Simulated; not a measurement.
**Single-point calculation, with input and output: NiO**

- system: NiO (4 atoms in the cell)
- method: DFT PBE+U, spin-orbit coupling, plane waves, PAW, Ueff = 6.2 eV on Ni d

Figures and captions count atoms from 1; the log counts them from 0 in places.

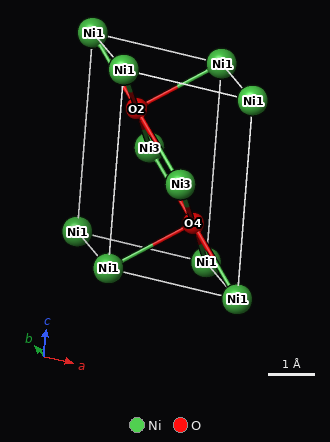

The structure as given in the input (ball-and-stick view of the reduced cell, seen slightly off an axis; atoms are numbered from 1 in the order of the input). Near neighbours in the crystal (not all of them lie inside the picture): Ni has 6 O at 2.13 Å; O has 6 Ni at 2.13 Å.

Key numbers:

```csv
quantity,value
outcome,converged
space group (tolerance 0.01 Å),Fm-3m (225)
electrons treated,48
free energy,−12810.2525 eV
Fermi energy,13.425 eV
gap on the k-point mesh,2.76 eV
net moment of the cell,0.00 μB
integrated absolute moment,3.62 μB
pressure,0.08 GPa
largest force (length of the vector),under 0.001 eV/Å
hardware,"2 threads of Intel Xeon @ 2.70GHz, 189 GiB of memory available, shared host"
wall time,85 s (CPU time 2.7 min)
peak memory,1.3 GiB
```

Input:
```yaml
crystal:
  lattice:
    - [1.5035049948, 0.8680464901, 2.4552255082]
    - [-1.5035049948, 0.8680464901, 2.4552255082]
    - [0.0, -5.2027154113, -0.0019676637]
  atoms:
    - { symbol: Ni, position: [1.0, 0.0, 0.0], spin: 2.0, spin_axis: [1.0, 0.0, 0.0] }
    - { symbol: O, position: [0.7500000017, 0.7500000017, 0.250000005] }
    - { symbol: Ni, position: [1.5, 0.5, 0.5], spin: 2.0, spin_axis: [-1.0, 0.0, 0.0] }
    - { symbol: O, position: [1.2499999983, 1.2499999983, 0.749999995] }
basis:
  ecutwfc: 420
  ecutrho_ratio: 4
kpoints:
  mp_grid: { grid: [10, 10, 6] }
hamiltonian:
  xc: pbe
  hubbard: { sites: [{ species: Ni, l: d, u_eff: 6.2 }] }
scf:
  occupations: { method: gaussian, width: 0.05 }
  lower_state_search: "off"
  convergence: { dr2_threshold: 1.0e-10 }
output:
  forces: true
  stress: true
  eigenvalues: true
  populations: true
  hubbard: { sites: [{ species: Ni, l: d }] }
magnetization:
  noncollinear: true
  spin_orbit: true
checkpoint:
  read: start.run
  write: ck
  compress: false
  write_wavefunctions: false
  write_every: 100000
```

Launch command:
```bash
dft run input.yaml --threads 2 --pin off --max-ram 5120MiB --backend cpu --events-out ev --progress --plain --runs-dir out
```

Output:
```
Ni: projections on atomic orbitals take those of the free atom [Ne] 3s2 3p6 3d8 4s2, of charge +0.00 (hamiltonian.pseudopotentials.projection_atoms); the dataset's partial waves leave at most 2.0e-9 of an orbital's norm unspanned inside its sphere
O: projections on atomic orbitals take those of the free atom [He] 2s2 2p4, of charge +0.00 (hamiltonian.pseudopotentials.projection_atoms); the dataset's partial waves leave at most 1.5e-11 of an orbital's norm unspanned inside its sphere
Engine: dft, x86_64-unknown-linux-gnu
Pseudopotentials: kind: paw_fr
Pseudopotential: Ni, paw_fr, valence charge 18, recommended cutoff 420 eV (normal), Ni.paw#standard-fr
Pseudopotential: O, paw_fr, valence charge 6, recommended cutoff 420 eV (normal), O.paw#standard-fr
Functional definition: PBE
  parameter kappa = 0.804
  parameter beta = 0.06672455060314922
  exchange = pbe_x(kappa = kappa, mu = beta*pi^2/3)
  correlation = pbe_c(beta = beta)
Crystal: 4 atoms, lattice volume = 38.406 Å³
Basis set: ecut = 420 eV, 707 PW (Γ), exchange–correlation on 48×48×72 points (8 copies of the dense FFT grid, shifted against one another)
Bands: 58, of which v1, the nominal top of the filled ones, is band 48 counted from 1 (47 counted from 0)
Symmetry: 4 space group operations + 4 with time reversal
Magnetic group: BNS 12.63 (UNI 70), of the structure as read, at distance tolerance 3.4e-5 Å
k-points: 172 of 600
Projection manifold: j_resolved (fully-relativistic pseudo-atomic orbitals)
Non-local potential: Ni, projectors of the file, l = 0: 3, l = 1: 4, l = 2: 6, l = 3: 2
Non-local potential: O, projectors of the file, l = 0: 2, l = 1: 4, l = 2: 2
PAW form: soft (Blöchl's): semilocal exchange-correlation on the pseudo side does not see the compensation charge
PAW one-centre angular grid: Ni, 590 points (default); XC on 64 Gauss nodes
PAW one-centre angular grid: O, 110 points (default); XC on 64 Gauss nodes
Initial density: read from a saved state, or passed on in memory by an earlier SCF of this step, an earlier step, the calling program or the single point that the run made first
Stability of the state it starts from, as read at its close in the noncollinear treatment: not read negative (Ritz values of 1 − χ₀K, real part plus size of imaginary part, from 0.18 to 0.23, by its mixing steps under the symmetry group of the SCF that read it)
Starting moments: Σ|m| = 4 μB on 2 of 4 sites; this step starts from the density that it was given
Initial wavefunctions: pseudopotential atomic-orbital guess
Functional: x = pbe(κ = 0.804, μ = 0.2195149727645171), c = pbe(β = 0.06672455060314922)
iter 1 solved again at ethr=2.46e-8 eV; its pass at ethr=3.10e-3 eV (dr2=1.18e-5 eV) is discarded
SCF iter   1: F=—  HF=-12810.252455 eV  |F-HF|=—  |Δ(HF+E_count)|=         —  Δρ=1.79e-4  dr2=1.00e-5  dr2_m=8.43e-7  ethr=2.46e-8  |M|=9.61e-16 ∫|m|=3.62e0 μB  |m|>n=0.0e0 m-floor=0.0e0 τ_xc=1.5e-2 mc-row=0.0e0  β_m=0.30  ⟨swp⟩=3.4  Hψ=79648  notcnv=0
preconditioner: auto → none  [insulator: Δε(μ)=2.763 eV  Ē_g=12.280 eV  σ=0.050 eV  W_gap=1.00  n_scr=16 (ndim 8)  ℏωp=33.9 eV  f_vac=0.000  D(μ)=0.00/eV (n_scr^D=0)  ε∞_Penn≈8.6]
SCF iter   2: F=—  HF=-12810.252453 eV  |F-HF|=—  |Δ(HF+E_count)|=   2.01e-6  Δρ=9.48e-5  dr2=1.15e-6  dr2_m=1.51e-7  ethr=2.09e-8  |M|=9.08e-16 ∫|m|=3.62e0 μB  |m|>n=0.0e0 m-floor=0.0e0 τ_xc=1.5e-2 mc-row=0.0e0  β_m=0.29  ⟨swp⟩=2.3  Hψ=14471  notcnv=0
SCF iter   3: F=—  HF=-12810.252451 eV  |F-HF|=—  |Δ(HF+E_count)|=   1.01e-6  Δρ=5.14e-5  dr2=2.72e-7  dr2_m=1.33e-7  ethr=2.41e-9  |M|=4.34e-16 ∫|m|=3.62e0 μB  |m|>n=0.0e0 m-floor=0.0e0 τ_xc=1.5e-2 mc-row=0.0e0  β_m=0.45  ⟨swp⟩=2.3  Hψ=15040  notcnv=0
SCF iter   4: F=—  HF=-12810.252452 eV  |F-HF|=—  |Δ(HF+E_count)|=   8.23e-8  Δρ=2.68e-5  dr2=1.01e-7  dr2_m=3.40e-8  ethr=5.67e-10  |M|=7.50e-16 ∫|m|=3.62e0 μB  |m|>n=0.0e0 m-floor=0.0e0 τ_xc=1.5e-2 mc-row=0.0e0  β_m=0.44  ⟨swp⟩=2.9  Hψ=17615  notcnv=0
SCF iter   5: F=—  HF=-12810.252452 eV  |F-HF|=—  |Δ(HF+E_count)|=   1.44e-8  Δρ=7.97e-6  dr2=3.84e-9  dr2_m=5.61e-9  ethr=2.11e-10  |M|=1.13e-15 ∫|m|=3.62e0 μB  |m|>n=0.0e0 m-floor=0.0e0 τ_xc=1.5e-2 mc-row=0.0e0  β_m=0.72  ⟨swp⟩=2.0  Hψ=15378  notcnv=0
SCF iter   6: F=—  HF=-12810.252452 eV  |F-HF|=—  |Δ(HF+E_count)|=   2.91e-8  Δρ=2.98e-6  dr2=4.58e-10  dr2_m=7.88e-10  ethr=8.01e-12  |M|=9.74e-16 ∫|m|=3.62e0 μB  |m|>n=0.0e0 m-floor=0.0e0 τ_xc=1.5e-2 mc-row=0.0e0  β_m=0.86  ⟨swp⟩=2.0  Hψ=18232  notcnv=0
SCF iter   7: F=—  HF=-12810.252452 eV  |F-HF|=—  |Δ(HF+E_count)|=   4.15e-9  Δρ=1.25e-6  dr2=4.06e-10  dr2_m=9.11e-11  ethr=1.00e-12  |M|=1.11e-15 ∫|m|=3.62e0 μB  |m|>n=0.0e0 m-floor=0.0e0 τ_xc=1.5e-2 mc-row=0.0e0  β_m=0.93  ⟨swp⟩=5.0  Hψ=36305  notcnv=0
SCF iter   8: F=-12810.252452 eV  HF=-12810.252452 eV  |F-HF|=3.64e-12  |Δ(HF+E_count)|=  1.49e-10  Δρ=1.67e-7  dr2=7.96e-12  dr2_m=3.83e-12  ethr=1.00e-12  |M|=4.08e-16 ∫|m|=3.62e0 μB  |m|>n=0.0e0 m-floor=0.0e0 τ_xc=1.5e-2 mc-row=0.0e0  ⟨swp⟩=3.1  Hψ=36974  notcnv=0
SCF 1 converged in 8 iterations: F = -12810.252452 eV  dr2 = 7.96e-12
  greatest PAW one-centre occupation: 1.001 electrons in one spin orbital (limit 2), on the Ni atom at site 2 (counted from 0), in its partial waves of l = 1
SCF converged after 8 iterations
Magnetization: |M| = 0.0000 μB,  M = (+0.0000, -0.0000, +0.0000) μB
Absolute magnetization: 3.6162 μB (∫|m|, with the PAW one-centre terms)
  site 0: m = (+1.6782, -0.0000, +0.0000) μB, |m| = 1.6782 μB  (R = 0.88 Å)
  site 1: m = (-0.0000, -0.0000, -0.0000) μB, |m| = 0.0000 μB  (R = 0.88 Å)
  site 2: m = (-1.6782, +0.0000, -0.0000) μB, |m| = 1.6782 μB  (R = 0.88 Å)
  site 3: m = (+0.0000, -0.0000, +0.0000) μB, |m| = 0.0000 μB  (R = 0.88 Å)
Free energy (F): -12810.252452 eV
Harris-Foulkes:  -12810.252452 eV  (|F-HF|=3.64e-12)
Internal energy: -12810.252452 eV  (E = F + TS)
E sigma→0 (E₀):  -12810.252452 eV
Fermi energy:    13.425148 eV
--- Per-component energies (eV) ---
  E_band       = -759.401911
  E_kinetic    = 897.100033
  E_local      = -8154.383518  (includes V_loc(G=0)·N_el)
  E_nonlocal   = 1379.558745
  E_hartree    = 3344.746124
  E_xc         = -311.221078
  E_vxc        = -399.082881  (∫ρ·V_xc dr)
  E_hubbard    = 1.636401  (on-site DFT+U / exact-exchange correction)
  E_vhub       = -47.967880  (the Hubbard potential's part of the band-sum identity)
  E_paw        = -3579.151244  (= ΣΔE_a)
  E_vpaw       = -1124.125047  (= ΣTr[D̂ρ^β])
  E_aug_tail   = 0.006184  (compensation charges beyond the density's cutoff)
  E_ewald      = -6388.544099
  E_smearing   = -0.000000  (= −TS)
  E_closure    = 0.000000  (closes the sum)
  Σ components = -12810.252452   (vs F -12810.252452, Δ=0.00e0)
--- Hubbard shell moments (per corrected site; Tr N, ν in electrons; μ in μ_B) ---
  shell 0: Tr N=8.2646  μ_S=(+1.7031, -0.0000, +0.0000)  μ_L=(+0.1551, -0.0000, -0.0000)  μ=(+1.8582, -0.0000, -0.0000)  ν=0.0772 along (+1.000, +0.000, +0.000)
  shell 1: Tr N=8.2646  μ_S=(-1.7031, +0.0000, +0.0000)  μ_L=(-0.1551, -0.0000, -0.0000)  μ=(-1.8582, -0.0000, -0.0000)  ν=0.0772 along (-1.000, -0.000, -0.000)
--- Forces (eV/Å), atoms counted from 1 ---
  atom   1  Ni     0.00000000     0.00000000     0.00000000
  atom   2  O     -0.00000000     0.00000000    -0.00000000
  atom   3  Ni     0.00000000     0.00000000     0.00000000
  atom   4  O     -0.00000000    -0.00000000    -0.00000000
  max |Σ_I F_I| component: 1.08e-19 eV/Å
--- Stress (GPa, compression-positive) ---
        0.080633       0.000000      -0.000000
        0.000000       0.074973       0.000193
       -0.000000       0.000194       0.077045
  P = ⅓ Tr σ = 0.0776 GPa (0.776 kbar)
--- Band table (eV; the first three rows and the last of 172) ---
  k-point 0: bands = ["-91.7564", "-91.7564", "-89.5683", "-89.5683", "-53.2119", "-53.2119", "-52.6866", "-52.6866", "-51.4103", "-51.4103", "-50.1882", "-50.1882", "-49.6702", "-49.6702", "-49.2797", "-49.2797", "-5.9836", "-5.9836", "-4.6582", "-4.6582", "5.0433", "5.0433", "5.7966", "5.7966", "5.8216", "5.8216", "7.3639", "7.3639", "7.3685", "7.3685", "7.6434", "7.6434", "8.4117", "8.4117", "8.4259", "8.4259", "9.7930", "9.7930", "11.1843", "11.1843", "11.2290", "11.2290", "11.2374", "11.2374", "11.2546", "11.2546", "11.3116", "11.3116", "14.8070", "14.8070", "16.1886", "16.1886", "16.2035", "16.2035", "18.9062", "18.9062", "23.2328", "23.2328"]
  k-point 1: bands = ["-91.7563", "-91.7563", "-89.5682", "-89.5682", "-53.2119", "-53.2119", "-52.6867", "-52.6867", "-51.4104", "-51.4104", "-50.1883", "-50.1883", "-49.6703", "-49.6703", "-49.2798", "-49.2798", "-5.9077", "-5.9077", "-4.7639", "-4.7639", "5.2516", "5.2516", "5.8145", "5.8145", "5.8371", "5.8371", "7.3707", "7.3707", "7.3806", "7.3806", "7.5769", "7.5769", "8.3671", "8.3671", "8.3820", "8.3820", "9.7386", "9.7386", "10.7864", "10.7864", "10.9109", "10.9109", "10.9239", "10.9239", "11.6142", "11.6142", "11.6300", "11.6300", "15.3588", "15.3588", "16.1468", "16.1468", "16.1601", "16.1601", "18.8388", "18.8388", "23.3891", "23.3891"]
  k-point 2: bands = ["-91.7562", "-91.7562", "-89.5681", "-89.5681", "-53.2119", "-53.2119", "-52.6867", "-52.6867", "-51.4104", "-51.4104", "-50.1883", "-50.1883", "-49.6703", "-49.6703", "-49.2798", "-49.2798", "-5.6929", "-5.6929", "-5.0370", "-5.0370", "5.7947", "5.7947", "5.8545", "5.8545", "5.8778", "5.8778", "7.2543", "7.2543", "7.4102", "7.4102", "7.4431", "7.4431", "8.2764", "8.2764", "8.2887", "8.2887", "9.6003", "9.6003", "10.1314", "10.1314", "10.6940", "10.6940", "10.7006", "10.7006", "11.9198", "11.9198", "11.9287", "11.9287", "16.0625", "16.0625", "16.0708", "16.0708", "16.4798", "16.4798", "18.4591", "18.4591", "24.0348", "24.0348"]
  k-point 171: bands = ["-91.7551", "-91.7551", "-89.5666", "-89.5666", "-53.2185", "-53.2185", "-52.6915", "-52.6915", "-51.4182", "-51.4182", "-50.1960", "-50.1960", "-49.6758", "-49.6758", "-49.2888", "-49.2888", "-4.7979", "-4.7979", "-4.5630", "-4.5630", "5.7590", "5.7590", "5.9295", "5.9295", "6.0148", "6.0148", "6.2886", "6.2886", "7.4489", "7.4489", "7.5819", "7.5819", "7.8703", "7.8703", "8.5609", "8.5609", "9.2218", "9.2218", "9.6163", "9.6163", "10.0063", "10.0063", "10.2112", "10.2112", "10.8261", "10.8261", "11.4557", "11.4557", "16.0636", "16.0636", "16.0754", "16.0754", "20.6004", "20.6004", "20.8317", "20.8317", "22.9158", "22.9158"]
Occupation matrices written to [file]
--- Löwdin populations: 4 sites ---
  site symbol       q [e]
     0     Ni     16.8029
     1      O      7.0756
     2     Ni     16.8029
     3      O      7.0756
  spilling = 0.005061 (of n_electrons = 48.000000)
--- Occupation matrices: 2 shells (run DFT+U table (all-electron-ortho-atomic); ε = 1.74e-4) ---
  Ni0 d_3D: site group C2h (2/m)
  Ni0 d_3D spinor Tr n = 8.2646  λ = 0.142 0.142 0.995 0.995 0.998 0.998 0.998 0.999 0.999 0.999  [2× xz 0.33 (Eg 1.00) E1/2g(1.00) | 2× xz 0.34 (Eg 1.00) E1/2g(1.00) | 3× z2 0.33 (T2g 1.00) E1/2g(1.00) | 3× z2 0.33 (T2g 1.00) E1/2g(1.00)]
  Ni2 d_3D: site group C2h (2/m)
  Ni2 d_3D spinor Tr n = 8.2646  λ = 0.142 0.142 0.995 0.995 0.998 0.998 0.998 0.999 0.999 0.999  [2× xz 0.33 (Eg 1.00) E1/2g(1.00) | 2× xz 0.34 (Eg 1.00) E1/2g(1.00) | 3× z2 0.33 (T2g 1.00) E1/2g(1.00) | 3× z2 0.33 (T2g 1.00) E1/2g(1.00)]
  Tr n, λ and their labels are of the run-group-symmetrised matrices; stabiliser: 8 of 16 elements of G0×{1,Θ} (closed), max defect 2.4e-15 at τ = 3.7e-5
```

File populations.tsv:
```
# site	symbol	l	j	q
# orbitals = lowdin
# n_electrons = 48.000000
# spilling = 0.005061
# projection_atom_Ni: [Ne] 3s2 3p6 3d8 4s2
# projection_atom_O: [He] 2s2 2p4
0	Ni	0_3S	0.5	1.997855
0	Ni	0_4S	0.5	0.518376
0	Ni	1_3P	0.5	1.999559
0	Ni	1_3P	1.5	3.999047
0	Ni	2_3D	1.5	3.406219
0	Ni	2_3D	2.5	4.881825
1	O	0_2S	0.5	1.854576
1	O	1_2P	0.5	1.736784
1	O	1_2P	1.5	3.484290
2	Ni	0_3S	0.5	1.997855
2	Ni	0_4S	0.5	0.518376
2	Ni	1_3P	0.5	1.999559
2	Ni	1_3P	1.5	3.999047
2	Ni	2_3D	1.5	3.406219
2	Ni	2_3D	2.5	4.881825
3	O	0_2S	0.5	1.854576
3	O	1_2P	0.5	1.736784
3	O	1_2P	1.5	3.484290
```

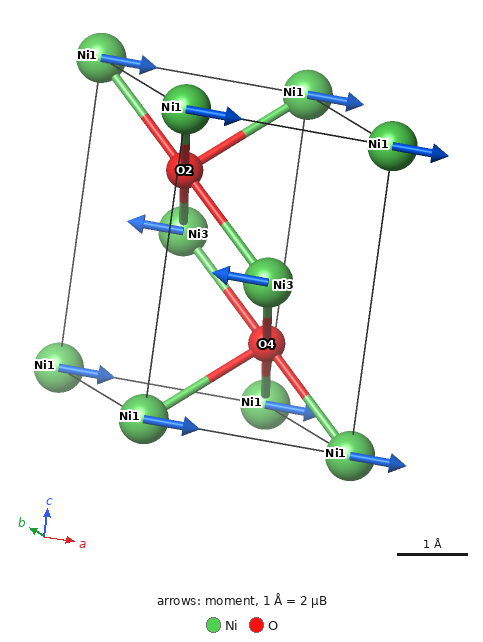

Magnetic moments of the sites as blue arrows (ball-and-stick view of the reduced cell, seen slightly off an axis; atoms are numbered from 1 in the order of the input); small moments hardly show. Site moments: Ni1, Ni3 (1.65 μB). They are counted near the atoms and needn't add up to the moment of the cell.

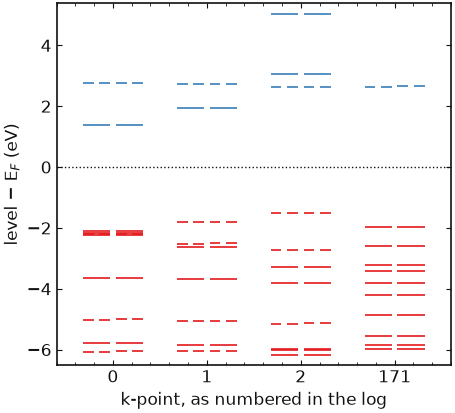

Kohn–Sham levels near the Fermi level (dotted) at the few k-points that the log prints; levels within 0.02 eV of each other stand side by side. Among these points the highest filled and lowest empty levels are 2.88 eV apart; the gap on the full mesh, 2.76 eV, has an edge at a point that isn't printed.
